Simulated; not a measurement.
# W3C: from a guess to a relaxed structure, part 2 of 3

Where does this trial cell of W3C go when cell and atoms are let free?

DFT PBE, scalar-relativistic, plane waves, PAW. Earlier steps stand in the parts before.

**3. Coarse relaxation**

Contents of input.yaml:

```yaml
crystal:
  lattice:
    - [0.0, 3.41447098, 3.41447098]
    - [3.41447098, 0.0, 3.41447098]
    - [3.41447098, 3.41447098, 0.0]
  atoms:
    - { symbol: W, position: [0.75, 0.75, 0.75] }
    - { symbol: W, position: [0.0, 0.0, 0.0] }
    - { symbol: W, position: [0.25, 0.25, 0.25] }
    - { symbol: C, position: [0.5, 0.5, 0.5] }
basis:
  ecutwfc: 420
kpoints:
  mp_grid: { grid: [4, 4, 4] }
hamiltonian:
  xc: pbe
scf:
  occupations: { method: gaussian, width: 0.1 }
  lower_state_search: "off"
output:
  forces: true
  stress: true
  eigenvalues: true
relax:
  adjacent_minimum: "off"
  f_tol: 0.04
  max_steps: 70
  cell: { stress_tol: 0.4 }
```

Command:

```bash
dft run input.yaml --threads 1 --pin off --max-ram 2560MiB --backend cpu --events-out ev --progress --plain --runs-dir out
```

The program printed:

```text
Warning: RAYON_NUM_THREADS=1 ignored (pool sized by the plan → 1); use --threads N
Engine: dft, x86_64-unknown-linux-gnu
Pseudopotentials: kind: paw
Pseudopotential: W, paw, valence charge 14, recommended cutoff 420 eV (normal), W.paw
Pseudopotential: C, paw, valence charge 4, recommended cutoff 420 eV (normal), C.paw
Functional definition: PBE
  parameter kappa = 0.804
  parameter beta = 0.06672455060314922
  exchange = pbe_x(kappa = kappa, mu = beta*pi^2/3)
  correlation = pbe_c(beta = beta)
Crystal: 4 atoms, lattice volume = 79.616 Å³
Basis set: ecut = 420 eV, 1471 PW (Γ), exchange–correlation on 72×72×72 points (8 copies of the dense FFT grid, shifted against one another)
Bands: 28, of which v1, the nominal top of the filled ones, is band 23 counted from 1 (22 counted from 0)
Symmetry: 48 space group operations
Space group: Fm-3m (ITA 225), of the structure as read, at distance tolerance 4.3e-5 Å
k-points: 8 of 64
Non-local potential: W, projectors of the file, l = 0: 3, l = 1: 2, l = 2: 2, l = 3: 1
Non-local potential: C, projectors of the file, l = 0: 2, l = 1: 2, l = 2: 1
PAW form: soft (Blöchl's): semilocal exchange-correlation on the pseudo side does not see the compensation charge
PAW one-centre angular grid: W, 590 points (default); XC on 64 Gauss nodes
PAW one-centre angular grid: C, 110 points (default); XC on 64 Gauss nodes
Initial density: superposition of atomic densities (neutral atoms: chi_scale 0, normalization atom), corrected by the library's trained network
Initial wavefunctions: pseudopotential atomic-orbital guess
Functional: x = pbe(κ = 0.804, μ = 0.2195149727645171), c = pbe(β = 0.06672455060314922)
SCF iter   1: F=—  HF=-31395.669354 eV  |F-HF|=—  |Δ(HF+E_count)|=         —  Δρ=9.39e-3  dr2=9.06e-2  ethr=1.77e-3  ⟨swp⟩=4.2  Hψ=888  notcnv=0
preconditioner: auto → Kerker (q_TF=auto, 2.490 Å⁻¹)  [metal: Δε(μ)=0.043 eV  Ē_g=3.914 eV  σ=0.100 eV  W_gap=0.24  n_scr=14 (ndim 8)  ℏωp=19.5 eV  f_vac=0.000  D(μ)=5.36/eV (n_scr^D=58)]
SCF iter   2: F=—  HF=-31395.662133 eV  |F-HF|=—  |Δ(HF+E_count)|=   7.22e-3  Δρ=4.73e-3  dr2=1.26e-2  ethr=1.97e-4  ⟨swp⟩=1.0  Hψ=288  notcnv=0
SCF iter   3: F=—  HF=-31395.661800 eV  |F-HF|=—  |Δ(HF+E_count)|=   3.34e-4  Δρ=1.21e-3  dr2=6.49e-4  ethr=2.75e-5  ⟨swp⟩=2.0  Hψ=259  notcnv=0
SCF iter   4: F=—  HF=-31395.661888 eV  |F-HF|=—  |Δ(HF+E_count)|=   8.84e-5  Δρ=1.76e-4  dr2=1.67e-5  ethr=1.41e-6  ⟨swp⟩=1.2  Hψ=224  notcnv=0
SCF iter   5: F=—  HF=-31395.661894 eV  |F-HF|=—  |Δ(HF+E_count)|=   6.05e-6  Δρ=4.14e-5  dr2=9.48e-7  ethr=3.63e-8  ⟨swp⟩=2.0  Hψ=298  notcnv=0
SCF iter   6: F=-31395.661895 eV  HF=-31395.661895 eV  |F-HF|=5.26e-9  |Δ(HF+E_count)|=   2.88e-7  Δρ=5.54e-6  dr2=1.39e-8  ethr=2.17e-10  ⟨swp⟩=6.1  Hψ=840  notcnv=0
SCF 1 converged in 6 iterations: F = -31395.661895 eV  dr2 = 1.39e-8
relax step   1: F+E_penalty+E_count = -31395.66189465 eV  Δ(F+E_penalty+E_count) = +0.000e0 eV  max|allowed force component| = 1.156e-17 eV/Å  Δτ_max = 0.0000 Å  P = -40.638 GPa  Ω = 79.616 Å³  (6 SCF iters, dr2 threshold 1.00e-7 eV, accepted)
Crystal: 4 atoms, lattice volume = 68.531 Å³
Basis set: ecut = 420 eV, 1363 PW (Γ), exchange–correlation on 72×72×72 points (8 copies of the dense FFT grid, shifted against one another)
Initial density: handed on by an earlier stage of this run
Initial wavefunctions: those handed on with the density
iter 1 solved again at ethr=2.56e-4 eV; its pass at ethr=3.10e-3 eV (dr2=1.18e-1 eV) is discarded
SCF iter   1: F=—  HF=-31398.213491 eV  |F-HF|=—  |Δ(HF+E_count)|=         —  Δρ=8.68e-3  dr2=1.17e-1  ethr=2.56e-4  ⟨swp⟩=1.0  Hψ=1287  notcnv=0
preconditioner: auto → Kerker (q_TF=auto, 2.553 Å⁻¹)  [metal: Δε(μ)=0.094 eV  Ē_g=4.514 eV  σ=0.100 eV  W_gap=0.49  n_scr=14 (ndim 8)  ℏωp=21.0 eV  f_vac=0.000  D(μ)=6.51/eV (n_scr^D=64)]
SCF iter   2: F=—  HF=-31398.203942 eV  |F-HF|=—  |Δ(HF+E_count)|=   9.55e-3  Δρ=4.00e-3  dr2=2.16e-2  ethr=2.55e-4  ⟨swp⟩=1.2  Hψ=226  notcnv=0
SCF iter   3: F=—  HF=-31398.202119 eV  |F-HF|=—  |Δ(HF+E_count)|=   1.82e-3  Δρ=9.22e-4  dr2=3.78e-4  ethr=4.69e-5  ⟨swp⟩=2.0  Hψ=262  notcnv=0
SCF iter   4: F=—  HF=-31398.202100 eV  |F-HF|=—  |Δ(HF+E_count)|=   1.92e-5  Δρ=1.12e-4  dr2=8.46e-6  ethr=8.21e-7  ⟨swp⟩=2.5  Hψ=346  notcnv=0
SCF iter   5: F=—  HF=-31398.202101 eV  |F-HF|=—  |Δ(HF+E_count)|=   5.80e-7  Δρ=2.86e-5  dr2=5.73e-7  ethr=1.84e-8  ⟨swp⟩=2.0  Hψ=269  notcnv=0
SCF iter   6: F=-31398.202101 eV  HF=-31398.202101 eV  |F-HF|=2.08e-9  |Δ(HF+E_count)|=   1.32e-8  Δρ=4.87e-6  dr2=8.42e-9  ethr=8.70e-10  ⟨swp⟩=5.4  Hψ=870  notcnv=0
SCF 2 converged in 6 iterations: F = -31398.202101 eV  dr2 = 8.42e-9
relax step   2: F+E_penalty+E_count = -31398.20210082 eV  Δ(F+E_penalty+E_count) = -2.540e0 eV  max|allowed force component| = 3.932e-17 eV/Å  Δτ_max = 0.0000 Å  P = -30.986 GPa  Ω = 68.531 Å³  energy of the carried Pulay correction = +6.364e-3 eV  (6 SCF iters, dr2 threshold 4.00e-7 eV, accepted)
Crystal: 4 atoms, lattice volume = 58.525 Å³
Basis set: ecut = 420 eV, 1139 PW (Γ), exchange–correlation on 72×72×72 points (8 copies of the dense FFT grid, shifted against one another)
iter 1 solved again at ethr=9.57e-5 eV; its pass at ethr=3.10e-3 eV (dr2=4.40e-2 eV) is discarded
SCF iter   1: F=—  HF=-31399.525677 eV  |F-HF|=—  |Δ(HF+E_count)|=         —  Δρ=7.53e-3  dr2=4.40e-2  ethr=9.57e-5  ⟨swp⟩=1.1  Hψ=1354  notcnv=0
preconditioner: auto → none  [insulator: Δε(μ)=0.271 eV  Ē_g=5.281 eV  σ=0.100 eV  W_gap=0.64  n_scr=14 (ndim 8)  ℏωp=22.8 eV  f_vac=0.000  D(μ)=5.72/eV (n_scr^D=64)  ε∞_Penn≈19.6]
SCF iter   2: F=—  HF=-31399.519872 eV  |F-HF|=—  |Δ(HF+E_count)|=   5.80e-3  Δρ=2.95e-3  dr2=2.34e-3  ethr=9.57e-5  ⟨swp⟩=2.0  Hψ=280  notcnv=0
SCF iter   3: F=—  HF=-31399.520427 eV  |F-HF|=—  |Δ(HF+E_count)|=   5.54e-4  Δρ=1.04e-3  dr2=2.16e-4  ethr=5.09e-6  ⟨swp⟩=2.0  Hψ=276  notcnv=0
SCF iter   4: F=—  HF=-31399.520557 eV  |F-HF|=—  |Δ(HF+E_count)|=   1.30e-4  Δρ=1.16e-4  dr2=4.83e-6  ethr=4.71e-7  ⟨swp⟩=1.9  Hψ=313  notcnv=0
iter 5 did not close the SCF: its close was put off for the readings that it lacked (scf_convergence_deferred on its scf_iter line)
SCF iter   5: F=-31399.520558 eV  HF=-31399.520558 eV  |F-HF|=4.19e-8  |Δ(HF+E_count)|=   1.14e-6  Δρ=1.38e-5  dr2=8.23e-8  ethr=1.05e-8  ⟨swp⟩=2.0  Hψ=303  notcnv=0
SCF iter   6: F=-31399.520558 eV  HF=-31399.520558 eV  |F-HF|=1.31e-10  |Δ(HF+E_count)|=   2.05e-9  Δρ=2.03e-6  dr2=8.29e-10  ethr=1.79e-10  ⟨swp⟩=2.6  Hψ=765  notcnv=0
SCF 3 converged in 6 iterations: F = -31399.520558 eV  dr2 = 8.29e-10
relax step   3: F+E_penalty+E_count = -31399.52055827 eV  Δ(F+E_penalty+E_count) = -1.318e0 eV  max|allowed force component| = 3.007e-17 eV/Å  Δτ_max = 0.0000 Å  P = -6.784 GPa  Ω = 58.525 Å³  energy of the carried Pulay correction = +1.299e-2 eV  (6 SCF iters, dr2 threshold 4.00e-7 eV, accepted)
Crystal: 4 atoms, lattice volume = 56.228 Å³
Basis set: ecut = 420 eV, 1067 PW (Γ), exchange–correlation on 72×72×72 points (8 copies of the dense FFT grid, shifted against one another)
iter 1 solved again at ethr=6.88e-6 eV; its pass at ethr=3.10e-3 eV (dr2=3.17e-3 eV) is discarded
SCF iter   1: F=—  HF=-31399.551452 eV  |F-HF|=—  |Δ(HF+E_count)|=         —  Δρ=2.00e-3  dr2=3.43e-3  ethr=6.88e-6  ⟨swp⟩=2.0  Hψ=1195  notcnv=0
preconditioner: auto → none  [insulator: Δε(μ)=0.299 eV  Ē_g=5.504 eV  σ=0.100 eV  W_gap=0.68  n_scr=14 (ndim 8)  ℏωp=23.2 eV  f_vac=0.000  D(μ)=6.15/eV (n_scr^D=64)  ε∞_Penn≈18.8]
SCF iter   2: F=—  HF=-31399.551025 eV  |F-HF|=—  |Δ(HF+E_count)|=   4.27e-4  Δρ=8.28e-4  dr2=3.01e-4  ethr=6.88e-6  ⟨swp⟩=2.0  Hψ=281  notcnv=0
SCF iter   3: F=—  HF=-31399.551059 eV  |F-HF|=—  |Δ(HF+E_count)|=   3.36e-5  Δρ=2.42e-4  dr2=1.37e-5  ethr=6.55e-7  ⟨swp⟩=2.0  Hψ=268  notcnv=0
SCF iter   4: F=—  HF=-31399.551065 eV  |F-HF|=—  |Δ(HF+E_count)|=   5.82e-6  Δρ=4.43e-5  dr2=5.99e-7  ethr=2.97e-8  ⟨swp⟩=1.9  Hψ=287  notcnv=0
iter 5 did not close the SCF: its close was put off for the readings that it lacked (scf_convergence_deferred on its scf_iter line)
SCF iter   5: F=-31399.551065 eV  HF=-31399.551065 eV  |F-HF|=1.34e-8  |Δ(HF+E_count)|=   2.05e-7  Δρ=5.59e-6  dr2=1.87e-8  ethr=1.30e-9  ⟨swp⟩=2.0  Hψ=300  notcnv=0
SCF iter   6: F=-31399.551065 eV  HF=-31399.551065 eV  |F-HF|=7.28e-12  |Δ(HF+E_count)|=   2.27e-9  Δρ=8.88e-7  dr2=1.56e-10  ethr=4.07e-11  ⟨swp⟩=2.0  Hψ=636  notcnv=0
SCF 4 converged in 6 iterations: F = -31399.551065 eV  dr2 = 1.56e-10
relax step   4: F+E_penalty+E_count = -31399.55106488 eV  Δ(F+E_penalty+E_count) = -3.051e-2 eV  max|allowed force component| = 8.327e-17 eV/Å  Δτ_max = 0.0000 Å  P = +3.095 GPa  Ω = 56.228 Å³  energy of the carried Pulay correction = +1.465e-2 eV  (6 SCF iters, dr2 threshold 4.00e-7 eV, accepted)
Crystal: 4 atoms, lattice volume = 56.890 Å³
iter 1 solved again at ethr=1.00e-6 eV; its pass at ethr=3.10e-3 eV (dr2=4.61e-4 eV) is discarded
SCF iter   1: F=—  HF=-31399.557027 eV  |F-HF|=—  |Δ(HF+E_count)|=         —  Δρ=5.86e-4  dr2=2.97e-4  ethr=1.00e-6  ⟨swp⟩=3.0  Hψ=1240  notcnv=0
preconditioner: auto → none  [insulator: Δε(μ)=0.290 eV  Ē_g=5.447 eV  σ=0.100 eV  W_gap=0.69  n_scr=14 (ndim 8)  ℏωp=23.1 eV  f_vac=0.000  D(μ)=6.15/eV (n_scr^D=64)  ε∞_Penn≈19.0]
SCF iter   2: F=—  HF=-31399.556990 eV  |F-HF|=—  |Δ(HF+E_count)|=   3.69e-5  Δρ=2.41e-4  dr2=2.48e-5  ethr=6.45e-7  ⟨swp⟩=2.0  Hψ=276  notcnv=0
SCF iter   3: F=—  HF=-31399.556992 eV  |F-HF|=—  |Δ(HF+E_count)|=   2.37e-6  Δρ=7.04e-5  dr2=1.25e-6  ethr=5.40e-8  ⟨swp⟩=2.0  Hψ=278  notcnv=0
iter 4 did not close the SCF: its close was put off for the readings that it lacked (scf_convergence_deferred on its scf_iter line)
SCF iter   4: F=-31399.556993 eV  HF=-31399.556993 eV  |F-HF|=1.08e-8  |Δ(HF+E_count)|=   5.03e-7  Δρ=1.31e-5  dr2=6.27e-8  ethr=2.72e-9  ⟨swp⟩=2.0  Hψ=300  notcnv=0
iter 5 did not close the SCF: its close was put off for the readings that it lacked (scf_convergence_deferred on its scf_iter line)
SCF iter   5: F=-31399.556993 eV  HF=-31399.556993 eV  |F-HF|=1.12e-9  |Δ(HF+E_count)|=   1.59e-8  Δρ=1.58e-6  dr2=1.60e-9  ethr=1.36e-10  ⟨swp⟩=2.1  Hψ=303  notcnv=0
SCF iter   6: F=-31399.556993 eV  HF=-31399.556993 eV  |F-HF|=1.09e-11  |Δ(HF+E_count)|=  2.40e-10  Δρ=2.48e-7  dr2=1.31e-11  ethr=3.48e-12  ⟨swp⟩=1.0  Hψ=556  notcnv=0
SCF 5 converged in 6 iterations: F = -31399.556993 eV  dr2 = 1.31e-11
relax step   5: F+E_penalty+E_count = -31399.55699291 eV  Δ(F+E_penalty+E_count) = -5.928e-3 eV  max|allowed force component| = 9.483e-17 eV/Å  Δτ_max = 0.0000 Å  P = +0.038 GPa  Ω = 56.890 Å³  energy of the carried Pulay correction = +1.416e-2 eV  (6 SCF iters, dr2 threshold 4.00e-7 eV, accepted)
Basis set: ecut = 420 eV, 1139 PW (Γ), exchange–correlation on 60×60×60 points (8 copies of the dense FFT grid, shifted against one another)
Initial wavefunctions: pseudopotential atomic-orbital guess (no wavefunctions were taken with the density)
iter 1 solved again at ethr=6.10e-8 eV; its pass at ethr=3.10e-3 eV (dr2=2.81e-5 eV) is discarded
SCF iter   1: F=—  HF=-31399.551251 eV  |F-HF|=—  |Δ(HF+E_count)|=         —  Δρ=5.79e-4  dr2=2.73e-5  ethr=6.10e-8  ⟨swp⟩=3.0  Hψ=1465  notcnv=0
preconditioner: auto → none  [insulator: Δε(μ)=0.291 eV  Ē_g=5.446 eV  σ=0.100 eV  W_gap=0.68  n_scr=14 (ndim 8)  ℏωp=23.1 eV  f_vac=0.000  D(μ)=6.13/eV (n_scr^D=64)  ε∞_Penn≈19.0]
SCF iter   2: F=—  HF=-31399.551273 eV  |F-HF|=—  |Δ(HF+E_count)|=   2.20e-5  Δρ=2.84e-4  dr2=5.59e-6  ethr=5.94e-8  ⟨swp⟩=2.4  Hψ=306  notcnv=0
SCF iter   3: F=—  HF=-31399.551272 eV  |F-HF|=—  |Δ(HF+E_count)|=   6.74e-7  Δρ=3.23e-5  dr2=2.91e-7  ethr=1.22e-8  ⟨swp⟩=2.2  Hψ=349  notcnv=0
SCF iter   4: F=—  HF=-31399.551276 eV  |F-HF|=—  |Δ(HF+E_count)|=   3.86e-6  Δρ=6.14e-6  dr2=5.64e-9  ethr=6.32e-10  ⟨swp⟩=2.0  Hψ=292  notcnv=0
iter 5 did not close the SCF: its close was put off for the readings that it lacked (scf_convergence_deferred on its scf_iter line)
SCF iter   5: F=-31399.551276 eV  HF=-31399.551276 eV  |F-HF|=2.18e-11  |Δ(HF+E_count)|=   3.99e-9  Δρ=4.85e-7  dr2=5.02e-11  ethr=1.23e-11  ⟨swp⟩=2.0  Hψ=295  notcnv=0
SCF iter   6: F=-31399.551276 eV  HF=-31399.551276 eV  |F-HF|=1.09e-11  |Δ(HF+E_count)|=  3.64e-12  Δρ=8.38e-8  dr2=3.56e-12  ethr=1.00e-12  ⟨swp⟩=2.2  Hψ=614  notcnv=0
SCF 6 converged in 6 iterations: F = -31399.551276 eV  dr2 = 3.56e-12
relax step   6: F+E_penalty+E_count = -31399.55127595 eV  Δ(F+E_penalty+E_count) = +5.717e-3 eV  max|allowed force component| = 7.055e-17 eV/Å  Δτ_max = 0.0000 Å  P = -0.069 GPa  Ω = 56.890 Å³  stress off target by 6.86e-2 GPa  SCF on the basis re-selected at this cell (its energy is not comparable with the rows above)  (6 SCF iters)
basis re-selected at this cell: Δ(F+E_penalty+E_count) = +5.717e-3 eV, ΔP = -0.106 GPa vs the last step (what re-selecting the basis moved, of the pressure what is left beyond the Pulay correction that the steps carried, after the strain that the cell walked since its last selection, with what the two solves' SCF thresholds leave and, on support functions, any second-order correction that the steps lacked; it is no measure of the basis error at this ecutwfc). The dense FFT grid was sized anew with the basis: this SCF ran on 30×30×30 points, the steps before it on 36×36×36, so part of this shift can come from that change (see relax.cell in the input reference). This SCF's stress stands 6.86e-2 GPa from its target on what of the cell is left free (relax.cell.stress_tol is 4.00e-1 GPa) and its largest allowed force component is 7.05e-17 eV/Å (relax.f_tol is 4.00e-2 eV/Å): within both
SCF converged after 6 iterations
Free energy (F): -31399.551276 eV
Harris-Foulkes:  -31399.551276 eV  (|F-HF|=1.09e-11)
Internal energy: -31399.520639 eV  (E = F + TS)
E sigma→0 (E₀):  -31399.535958 eV
Entropy (-TS):   -0.030637 eV (-7.659 meV/atom)
Fermi energy:    20.210898 eV
--- Per-component energies (eV) ---
  E_band       = -291.121473
  E_kinetic    = 1429.634608
  E_local      = -2126.636391  (includes V_loc(G=0)·N_el)
  E_nonlocal   = 33.632263
  E_hartree    = 762.306208
  E_xc         = -845.593598
  E_vxc        = -771.752093  (∫ρ·V_xc dr)
  E_paw        = -25786.111380  (= ΣΔE_a)
  E_vpaw       = -380.612055  (= ΣTr[D̂ρ^β])
  E_aug_tail   = -0.000149  (compensation charges beyond the density's cutoff)
  E_ewald      = -4866.752200
  E_smearing   = -0.030637  (= −TS)
  E_closure    = 0.000000  (closes the sum)
  Σ components = -31399.551276   (vs F -31399.551276, Δ=0.00e0)
--- Forces (eV/Å), atoms counted from 1 ---
  atom   1  W     -0.00000000     0.00000000     0.00000000
  atom   2  W     -0.00000000     0.00000000     0.00000000
  atom   3  W     -0.00000000    -0.00000000    -0.00000000
  atom   4  C      0.00000000    -0.00000000    -0.00000000
  max |Σ_I F_I| component: 1.20e-16 eV/Å
--- Stress (GPa, compression-positive) ---
       -0.068588       0.000000       0.000000
        0.000000      -0.068588       0.000000
        0.000000       0.000000      -0.068588
  P = ⅓ Tr σ = -0.0686 GPa (-0.686 kbar)
--- Band table (eV; the first three rows and the last of 8) ---
  k-point 0: bands = ["-53.8946", "-53.8043", "-53.4797", "-18.3842", "-18.3842", "-18.3842", "-18.2494", "-18.2494", "-18.2494", "-17.4998", "-17.4998", "-17.4998", "7.8238", "15.2206", "15.2206", "15.2267", "15.2267", "15.2267", "16.6093", "18.0643", "18.0643", "18.0643", "22.5916", "22.5916", "22.5916", "22.6911", "22.6911", "22.6911"]
  k-point 1: bands = ["-53.8728", "-53.8109", "-53.4956", "-18.4964", "-18.4891", "-18.4891", "-18.1647", "-18.1647", "-18.0571", "-17.5887", "-17.4777", "-17.4777", "8.4577", "13.8032", "14.8078", "14.8078", "16.5855", "16.5855", "17.1835", "17.8880", "17.8880", "19.1668", "20.2638", "20.8813", "20.8813", "22.4573", "22.4573", "23.1929"]
  k-point 2: bands = ["-53.8401", "-53.8267", "-53.5132", "-18.5527", "-18.5527", "-18.4480", "-18.1245", "-18.1229", "-18.1229", "-17.5777", "-17.4540", "-17.4540", "9.1807", "13.1813", "14.9760", "14.9760", "16.7288", "17.0347", "17.0347", "18.5630", "18.5630", "19.1900", "19.7828", "19.7828", "21.2090", "21.3331", "21.3331", "21.7351"]
  k-point 7: bands = ["-53.8267", "-53.8267", "-53.5271", "-18.7548", "-18.4740", "-18.4740", "-18.2974", "-17.9449", "-17.9387", "-17.5447", "-17.5447", "-17.4272", "9.2536", "14.1368", "14.1368", "15.6796", "15.9640", "17.3978", "17.3978", "17.4551", "18.8762", "18.8762", "18.9048", "20.9967", "21.2926", "21.2926", "21.3438", "21.3919"]
--- Relaxed structure (5 steps of the walk, 5 accepted, 1 SCFs on fresh bases) ---
  F+E_penalty+E_count = -31399.55127595 eV   max|allowed force component| = 7.055e-17 eV/Å   (the final SCF, on the basis selected at the relaxed cell)
  cell:  # Å, volume = 56.8903 Å³
    - [2.0381487644022063e-34, 3.0525973615293203, 3.0525973615293203]
    - [3.0525973615293203, -4.967987683317171e-34, 3.0525973615293203]
    - [3.0525973615293203, 3.0525973615293203, 9.681206862501623e-34]
  atoms:
    - { symbol: W, position: [0.75, 0.75, 0.75] }
    - { symbol: W, position: [8.196983932339223e-34, -1.1589358525144433e-33, -1.5020199370233288e-34] }
    - { symbol: W, position: [0.25, 0.25, 0.25] }
    - { symbol: C, position: [0.5, 0.5, 0.5] }
```

It took 17 s on 1 thread of Intel Xeon at 2.50GHz (Skylake/Cascade Lake), shared host; peak memory 0.36 GiB.

The steps of the relaxation:

| step | energy from step 1 (eV/cell) | largest force component (eV/Å) | pressure (GPa) | volume (Å³) |
| --- | --- | --- | --- | --- |
| 1 | 0.0000 | 0.0000 | -40.64 | 79.62 |
| 2 | -2.5402 | 0.0000 | -30.99 | 68.53 |
| 3 | -3.8587 | 0.0000 | -6.78 | 58.53 |
| 4 | -3.8892 | 0.0000 | 3.10 | 56.23 |
| 5 | -3.8951 | 0.0000 | 0.04 | 56.89 |
| 6 | -3.8894 | 0.0000 | -0.07 | 56.89 |

Step 1 is the start. Step 6 repeats the geometry before it on a plane-wave basis chosen anew for that cell, so its energy need not be comparable with the rows above.

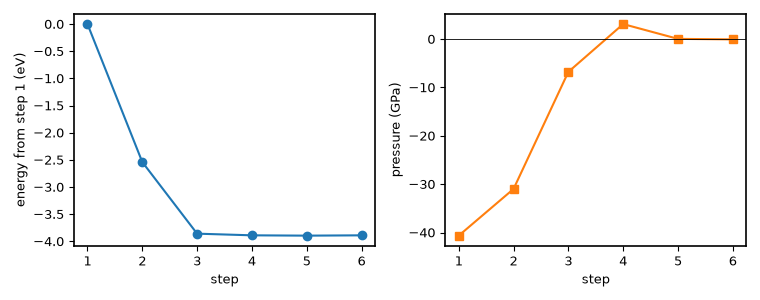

Energy and pressure along the relaxation.

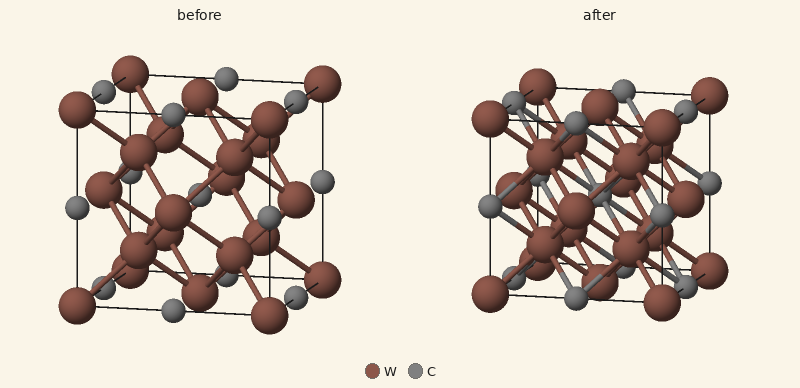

The structure before (left) and after (right) the relaxation, drawn at the same scale.

Lengths and angles in the start's conventional setting:

|  | before | after | change |
| --- | --- | --- | --- |
| a (Å) | 6.829 | 6.105 | -10.6 % |
| b (Å) | 6.829 | 6.105 | -10.6 % |
| c (Å) | 6.829 | 6.105 | -10.6 % |
| volume (Å³/atom) | 19.90 | 14.22 | -28.5 % |
| shortest distance (Å) | 2.957 | 2.644 | -10.6 % |
| space group (0.01 Å) | Fm-3m | Fm-3m | same |

Forces and stress were held to the start's 48 operations: a distortion of lower symmetry was not tested.

**4. Coarse relaxation, continued**

The end of the coarse run is made exact in the group found at a tolerance of 0.06 Å and reduced to its primitive cell.

Changes to input.yaml since step 3:

```diff
@@ -2,5 +2,5 @@
   lattice:
-    - [0.0, 3.41447098, 3.41447098]
-    - [3.41447098, 0.0, 3.41447098]
-    - [3.41447098, 3.41447098, 0.0]
+    - [0.0, 3.0525973615, 3.0525973615]
+    - [3.0525973615, 0.0, 3.0525973615]
+    - [3.0525973615, 3.0525973615, 0.0]
   atoms:
@@ -13,3 +13,3 @@
 kpoints:
-  mp_grid: { grid: [4, 4, 4] }
+  mp_grid: { grid: [6, 6, 6] }
 hamiltonian:
```

Command:

```bash
dft run input.yaml --threads 1 --pin off --max-ram 2560MiB --backend cpu --events-out ev --progress --plain --runs-dir out
```

The program printed (excerpt; [...] marks lines left out):

```text
[...]
relax step   2: F+E_penalty+E_count = -31399.51956647 eV  Δ(F+E_penalty+E_count) = -2.538e-8 eV  max|allowed force component| = 1.850e-17 eV/Å  Δτ_max = 0.0000 Å  P = +0.374 GPa  Ω = 56.890 Å³  stress off target by 3.74e-1 GPa  SCF on the basis re-selected at this cell (its energy is not [...]
SCF converged after 7 iterations
Free energy (F): -31399.519566 eV
[...]
E sigma→0 (E₀):  -31399.509481 eV
[...]
  F+E_penalty+E_count = -31399.51956647 eV   max|allowed force component| = 1.850e-17 eV/Å   (the final SCF, on the basis selected at the relaxed cell)
  cell:  # Å, volume = 56.8903 Å³
    - [0.0, 3.0525973615, 3.0525973615]
    - [3.0525973615, 0.0, 3.0525973615]
    - [3.0525973615, 3.0525973615, 0.0]
  atoms:
    - { symbol: W, position: [0.75, 0.75, 0.75] }
    - { symbol: W, position: [0.0, 0.0, 0.0] }
    - { symbol: W, position: [0.25, 0.25, 0.25] }
    - { symbol: C, position: [0.5, 0.5, 0.5] }
```

Wall time 8 s (1 thread of Intel Xeon at 2.50GHz (Skylake/Cascade Lake), shared host); peak memory 0.35 GiB.

(Continued in part 3 of 3.)
